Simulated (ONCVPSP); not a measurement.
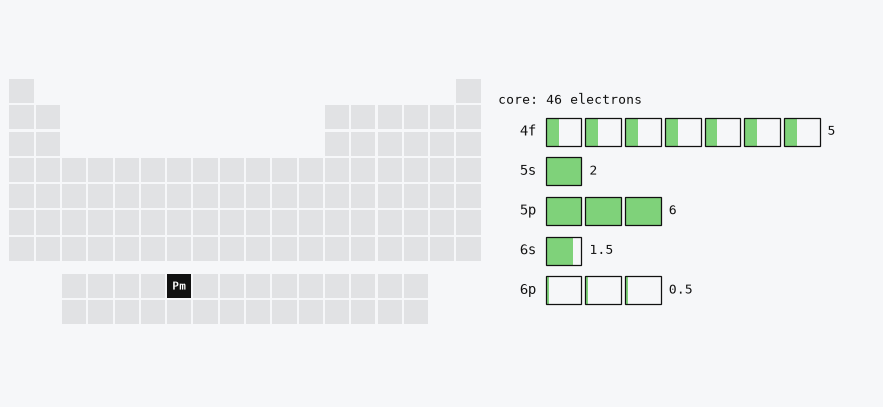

Fig. 1: Left, the place of promethium in the periodic table; right, the valence shells of the reference configuration: a box for each of the 2l + 1 orbitals, shaded by the share of the shell that is filled, with the electron count at the right.

**Pseudopotential generation for Pm**

System: promethium (Pm, Z = 61), core [Kr] 4d10, reference valence 4f5 5s2 5p6 6s1.5 6p0.5, valence charge 15.
Method: ONCV potential, PBE, scalar-relativistic, made with ONCVPSP 4.0.1.

Input file:
```
# ATOM AND REFERENCE CONFIGURATION
# atsym  z   nc   nv     iexc    psfile
  Pm 61.00    9    5        4      upf
#
#   n    l    f
    1    0    2.00
    2    0    2.00
    2    1    6.00
    3    0    2.00
    3    1    6.00
    3    2   10.00
    4    0    2.00
    4    1    6.00
    4    2   10.00
    4    3    5.00
    5    0    2.00
    5    1    6.00
    6    0    1.50
    6    1    0.50
#
# PSEUDOPOTENTIAL AND OPTIMIZATION
# lmax
    3
#
#   l,   rc,      ep,       ncon, nbas, qcut
    0    2.30    0.00    5    9    6.00
    1    2.70    0.00    5    9    6.20
    2    2.25    0.16    5    9    4.40
    3    1.60    0.00    4    9   10.90
#
# LOCAL POTENTIAL
# lloc, lpopt,  rc(5),   dvloc0
    4    3    1.50    0.00
#
# VANDERBILT-KLEINMAN-BYLANDER PROJECTORs
# l, nproj, debl
    0    2    3.30
    1    2    1.00
    2    2    2.30
    3    1    3.60
#
# MODEL CORE CHARGE
# icmod, fcfact, rcfact
    0    0.00    0.00
#
# LOG DERIVATIVE ANALYSIS
# epsh1, epsh2, depsh
   -3.00    5.00    0.02
#
# OUTPUT GRID
# rlmax, drl
    6.00    0.01
#
# TEST CONFIGURATIONS
# ncnf
    4
# nvcnf
#   n    l    f
    5
    4    3    5.00
    5    0    2.00
    5    1    6.00
    6    0    2.00
    6    1    0.00
#
    5
    4    3    5.00
    5    0    2.00
    5    1    6.00
    6    0    1.00
    6    1    0.00
#
    5
    4    3    5.00
    5    0    2.00
    5    1    6.00
    6    0    0.00
    6    1    0.00
#
    5
    4    3    5.00
    5    0    2.00
    5    1    6.00
    6    0    1.50
    6    1    0.00
#
```

Hardware: 1 CPU thread, shared host.

Launched with:
```bash
oncvpsp.x < Pm.dat > Pm.out
```

Log (extracts):
```
ONCVPSP  (Optimized Norm-Conservinng Vanderbilt PSeudopotential)
scalar-relativistic version 4.0.1

#   n    l    f        energy (Ha)
    1    0    2.00    -1.6546436E+03
    2    0    2.00    -2.6904187E+02
    2    1    6.00    -2.4025065E+02
    3    0    2.00    -5.8686657E+01
    3    1    6.00    -4.9647712E+01
    3    2   10.00    -3.7264955E+01
    4    0    2.00    -1.1686860E+01
    4    1    6.00    -8.7213470E+00
    4    2   10.00    -4.5342309E+00
    4    3    5.00    -1.0220022E-01
    5    0    2.00    -1.5627976E+00
    5    1    6.00    -8.5694813E-01
    6    0    1.50    -1.4341606E-01
    6    1    0.50    -5.5719580E-02

Reference configufation results
  iterations    37
  all-electron total energy (Ha)   -1.00205228D+04

Begin loop to  construct optimized pseudo wave functions
and semi-local pseudopoentials for all angular momenta

Calculating optimized projector #   1

 for l=   0

    Fraction of norm inside rc  0.949025
    Optimizing pswf for qcut=   5.99 a_B^-1,  ecut=  17.96 Ha
    Residual kinetic energy error=  2.63D-06 Ha

    Energy error per electron        Cutoff
         Ha          eV             Ha
         0.01000     0.27211        9.67
         0.00100     0.02721       12.70
         0.00010     0.00272       14.93
         0.00001     0.00027       16.81

Calculating optimized projector #   2

 for l=   0

    Fraction of norm inside rc  0.058028
    Optimizing pswf for qcut=   5.99 a_B^-1,  ecut=  17.96 Ha
    Residual kinetic energy error=  9.39D-07 Ha

    Energy error per electron        Cutoff
         Ha          eV             Ha
         0.01000     0.27211        6.89
         0.00100     0.02721       10.91
         0.00010     0.00272       13.81
         0.00001     0.00027       15.97

Calculating optimized projector #   1

 for l=   1

    Fraction of norm inside rc  0.937531
    Optimizing pswf for qcut=   6.20 a_B^-1,  ecut=  19.22 Ha
    Residual kinetic energy error=  6.68D-08 Ha

    Energy error per electron        Cutoff
         Ha          eV             Ha
         0.01000     0.27211        4.35
         0.00100     0.02721        9.82
         0.00010     0.00272       13.21
         0.00001     0.00027       15.52

Calculating optimized projector #   2

 for l=   1

    Fraction of norm inside rc  0.033577
    Optimizing pswf for qcut=   6.20 a_B^-1,  ecut=  19.22 Ha
    Residual kinetic energy error=  2.85D-08 Ha

    Energy error per electron        Cutoff
         Ha          eV             Ha
         0.01000     0.27211        2.79
         0.00100     0.02721        4.48
         0.00010     0.00272       10.55
         0.00001     0.00027       14.00

WARNING wellstate: moderately localized bound state found for n= 5 l=  2
WARNING scattering state with energy  0.05000000
WARNING will be used for the first projector

   Wellstate for l =  2  n =  6
     eigenvalue =   0.0500
     asymptotic potential =   0.5500
     half-point radius = 21.5867

   Wellstate for l =  2  n =  7
     eigenvalue =   2.3500
     asymptotic potential =   2.8500
     half-point radius =  3.9706

Calculating optimized projector #   1

 for l=   2

    Fraction of norm inside rc  0.061923
    Optimizing pswf for qcut=   4.40 a_B^-1,  ecut=   9.66 Ha
    Residual kinetic energy error=  3.96D-06 Ha

    Energy error per electron        Cutoff
         Ha          eV             Ha
         0.01000     0.27211        3.39
         0.00100     0.02721        5.55
         0.00010     0.00272        7.37
         0.00001     0.00027        9.13

Calculating optimized projector #   2

 for l=   2

    Fraction of norm inside rc  0.149162
    Optimizing pswf for qcut=   4.40 a_B^-1,  ecut=   9.66 Ha
    Residual kinetic energy error=  3.77D-04 Ha

    Energy error per electron        Cutoff
         Ha          eV             Ha
         0.01000     0.27211        6.87
         0.00100     0.02721        8.72
         0.00010     0.00272       11.99
         0.00001     0.00027       22.86

Calculating optimized projector #   1

 for l=   3

    Fraction of norm inside rc  0.844894
    Optimizing pswf for qcut=  10.90 a_B^-1,  ecut=  59.44 Ha
    Residual kinetic energy error=  3.92D-05 Ha

    Energy error per electron        Cutoff
         Ha          eV             Ha
         0.01000     0.27211       43.57
         0.00100     0.02721       49.88
         0.00010     0.00272       55.27

Construct Vanderbilt / Kleinmman-Bylander projectors

B matrix Hermiticity error, ll=   0
   1   2    9.9471E-05

  Orthonormal projector coefficients  7.1952E+00  9.4291E-01

B matrix Hermiticity error, ll=   1
   1   2    3.2409E-05

  Orthonormal projector coefficients  4.2425E+00  7.0105E-01

B matrix Hermiticity error, ll=   2
   1   2    6.0123E-05

  Orthonormal projector coefficients  3.0189E+00  4.8753E-01

Pseudoatom total energy  -66.745811

Diagnostic tests using Vanderbilt-Kleinman-Bylander pseudopotentials
  1 or more projectors used as specified by nproj input data

   l    rcore       rmatch      e in        delta e   norm test  slope test

   0   2.3131496   2.3833818  -1.5627976   0.0000007   1.0001142   1.0001088
   0   2.3131496   2.3833818  -0.1434161   0.0000011   1.0000223   1.0000182

   1   2.7024099   2.7844609  -0.8569481   0.0000001   1.0000818   1.0000818
   1   2.7024099   2.7844609  -0.0557196   0.0000006   1.0000173   1.0000146

   2   2.2584568   2.3270285   0.0500000   0.0000019   1.0000715   1.0000715
   2   2.2584568   2.3270285   2.3500000   0.0000338   1.0002192   1.0002192

   3   1.6059311   1.6546906  -0.1022002   0.0000019   1.0000104   1.0000031

 Testing for bound ghosts
   n   l    E NL Schr. Eq   E Basis Diag.   E Cutoff

   1   0       -1.562797       -1.562797     65.58
   2   0       -0.143415       -0.115532     65.58

   2   1       -0.856948       -0.856947     54.36
   3   1       -0.055719       -0.020234     54.36

   3   2       -0.084070       -0.072598     86.81

   4   3       -0.102198       -0.100377    150.83

 Testing for highly-localized positive-energy ghosts
       l    <radius>/rc     E Basis Diag.   E Cutoff

       0        0.653462        4.582681     65.58  WARNING - GHOST(+)

Test configuration 0

   n   l     f        eae           eps        diff
   1   0  2.0000-1654.64364916
   2   0  2.0000 -269.04186805
   2   1  6.0000 -240.25065379
   3   0  2.0000  -58.68665743
   3   1  6.0000  -49.64771239
   3   2 10.0000  -37.26495484
   4   0  2.0000  -11.68685974
   4   1  6.0000   -8.72134697
   4   2 10.0000   -4.53423094
   4   3  5.0000   -0.10220022   -0.10219832    1.91D-06
   5   0  2.0000   -1.56279757   -1.56279684    7.37D-07
   5   1  6.0000   -0.85694813   -0.85694802    1.06D-07
   6   0  1.5000   -0.14341606   -0.14341492    1.14D-06
   6   1  0.5000   -0.05571958   -0.05571901    5.66D-07

    Total energies and differences
      AE_ref= -1.00205228D+04  AE_tst= -1.00205228D+04  dif=  0.00D+00
      PS_ref= -6.67458115D+01  PS_tst= -6.67458115D+01  dif=  5.54D-13
      PSP excitation error= -5.54D-13

Test configuration 1

   n   l     f        eae           eps        diff
   1   0  2.0000-1654.62048062
   2   0  2.0000 -269.01893311
   2   1  6.0000 -240.22769498
   3   0  2.0000  -58.66406066
   3   1  6.0000  -49.62510933
   3   2 10.0000  -37.24231527
   4   0  2.0000  -11.66406730
   4   1  6.0000   -8.69849714
   4   2 10.0000   -4.51128569
   4   3  5.0000   -0.07911754   -0.07900746    1.10D-04
   5   0  2.0000   -1.53879494   -1.53888838   -9.34D-05
   5   1  6.0000   -0.83317548   -0.83327071   -9.52D-05
   6   0  2.0000   -0.13017728   -0.13018653   -9.25D-06

    Total energies and differences
      AE_ref= -1.00205228D+04  AE_tst= -1.00205662D+04  dif= -4.34D-02
      PS_ref= -6.67458115D+01  PS_tst= -6.67890564D+01  dif= -4.32D-02
      PSP excitation error= -1.47D-04

Test configuration 2

   n   l     f        eae           eps        diff
   1   0  2.0000-1654.84206481
   2   0  2.0000 -269.23945491
   2   1  6.0000 -240.44835770
   3   0  2.0000  -58.88320793
   3   1  6.0000  -49.84428540
   3   2 10.0000  -37.46161838
   4   0  2.0000  -11.88371309
   4   1  6.0000   -8.91833773
   4   2 10.0000   -4.73143928
   4   3  5.0000   -0.29959367   -0.29992161   -3.28D-04
   5   0  2.0000   -1.76174429   -1.76157320    1.71D-04
   5   1  6.0000   -1.05558697   -1.05543662    1.50D-04
   6   0  1.0000   -0.30540533   -0.30537416    3.12D-05

    Total energies and differences
      AE_ref= -1.00205228D+04  AE_tst= -1.00203499D+04  dif=  1.73D-01
      PS_ref= -6.67458115D+01  PS_tst= -6.65731395D+01  dif=  1.73D-01
      PSP excitation error=  2.09D-04

Test configuration 3

   n   l     f        eae           eps        diff
   1   0  2.0000-1655.10355093
   2   0  2.0000 -269.49922822
   2   1  6.0000 -240.70831965
   3   0  2.0000  -59.14099417
   3   1  6.0000  -50.10211002
   3   2 10.0000  -37.71962602
   4   0  2.0000  -12.14207123
   4   1  6.0000   -9.17693705
   4   2 10.0000   -4.99040636
   4   3  5.0000   -0.55824822   -0.55929177   -1.04D-03
   5   0  2.0000   -2.02301919   -2.02260200    4.17D-04
   5   1  6.0000   -1.31466065   -1.31424292    4.18D-04

    Total energies and differences
      AE_ref= -1.00205228D+04  AE_tst= -1.00199479D+04  dif=  5.75D-01
      PS_ref= -6.67458115D+01  PS_tst= -6.61710377D+01  dif=  5.75D-01
      PSP excitation error=  1.70D-04

Test configuration 4

   n   l     f        eae           eps        diff
   1   0  2.0000-1654.72576005
   2   0  2.0000 -269.12378014
   2   1  6.0000 -240.33260659
   3   0  2.0000  -58.76830129
   3   1  6.0000  -49.72936324
   3   2 10.0000  -37.34662583
   4   0  2.0000  -11.76854727
   4   1  6.0000   -8.80306811
   4   2 10.0000   -4.61600511
   4   3  5.0000   -0.18406171   -0.18413075   -6.90D-05
   5   0  2.0000   -1.64492180   -1.64487660    4.52D-05
   5   1  6.0000   -0.93918890   -0.93915922    2.97D-05
   6   0  1.5000   -0.21500949   -0.21499853    1.10D-05

    Total energies and differences
      AE_ref= -1.00205228D+04  AE_tst= -1.00204799D+04  dif=  4.29D-02
      PS_ref= -6.67458115D+01  PS_tst= -6.67030185D+01  dif=  4.28D-02
      PSP excitation error=  1.52D-04
```

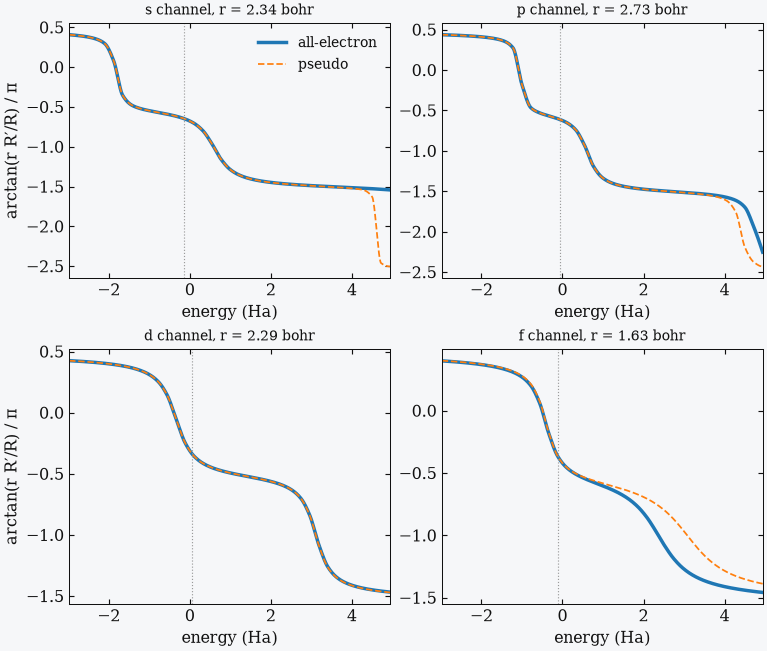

Fig. 2: Unwrapped phase arctan(r R′/R) in units of π against energy, all-electron (solid) and pseudo (dashed); the pseudo phase is matched to the all-electron one at the reference energy. Here R(r) is the radial function. A near-vertical step is a level narrower than the spacing of the points behind the curves. The dotted line marks the reference energy of the channel.

- Ghost states: Going away from the reference energies, the phases part by more than π/2 in: s at about 4.6 Ha (above its reference energy, pseudo phase lower, at the flagged ghost); p at about 4.5 Ha (above its reference energy, pseudo phase lower). Such a step is either a state that only one of the two atoms has or an ordinary level shifted in energy. The separate test gives: no bound ghost flagged; GHOST(+) flagged for s at 124.7 eV.
- First channel to depart above its reference energy: the f channel: its phase error passes 0.05 rad 0.9 Ha above its reference energy, against 3.8 Ha for p.
- Range over which the phases agree within 0.05 rad: s: up to about 4.2 Ha; p: up to about 3.8 Ha; d: over the whole range drawn; f: up to about 0.8 Ha.

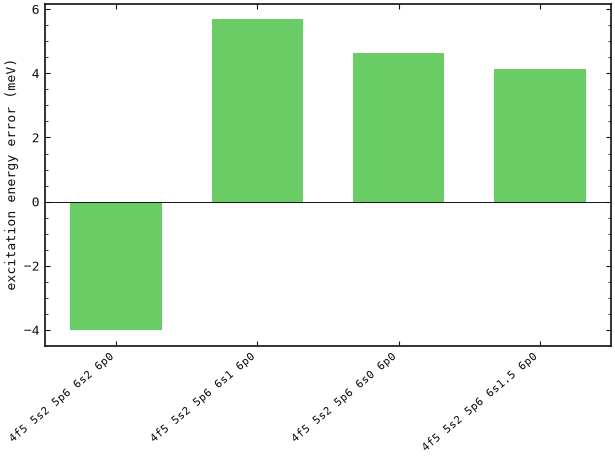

Fig. 3: Errors, all-electron minus pseudo, of the energies of valence configurations relative to the unpolarised reference 4f5 5s2 5p6 6s1.5 6p0.5.

- Worst configuration: 4f5 5s2 5p6 6s1 6p0 (charge +1): the error is +5.7 meV on an all-electron energy of +4.70 eV relative to the reference, or 0.12 %.
- Configurations within 10 meV and within 50 meV: 4 and 4 of 4.

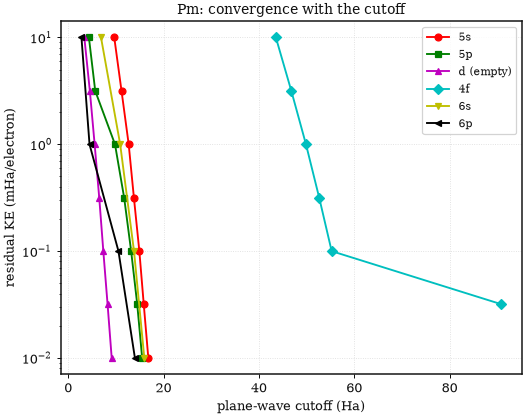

Fig. 4: Residual kinetic energy of the pseudo-waves (the first of each channel, and further valence shells) beyond the plane-wave cutoff, as the generator prints it.

- Cutoffs for the occupied states: 50 Ha for 1 mHa and 55 Ha for 0.1 mHa per electron. The first is set by 4f.
- Cutoffs for 1 mHa per electron: 4f: 50 Ha; 5s: 13 Ha; 6s: 11 Ha; 5p: 9.8 Ha; d (empty): 5.6 Ha; 6p: 4.5 Ha.
- Hardest wave at 1 mHa per electron: 4f, with rc = 1.60 bohr and qcut = 10.9 1/bohr. The optimisation minimises, but can't always remove, the kinetic energy above qcut²/2 = 59.4 Ha, and a larger rc would as a rule soften the wave at some cost in transferability.

Summary:

- outcome: generated
- cutoffs needed: 50 Ha and 55 Ha (the cutoffs at which the residual kinetic energy of the hardest occupied pseudo-wave falls to 1 and 0.1 mHa per electron)
- ghost test: no bound ghost flagged; GHOST(+) flagged for s at 124.7 eV
- largest excitation error: +5.7 meV (all-electron minus pseudo) for 4f5 5s2 5p6 6s1 6p0, out of 4 test configurations
- range over which the phases arctan(r R′/R) at the test radius agree within 0.05 rad (a looser test near the poles than one of phase shifts): s: up to about 4.2 Ha; p: up to about 3.8 Ha; d: over the whole range computed; f: up to about 0.8 Ha
- wall time: 8.8 s

Remarks:

Warnings of the program, in the generation or the tests: wellstate: moderately localized bound state found for n= 5 l= 2.
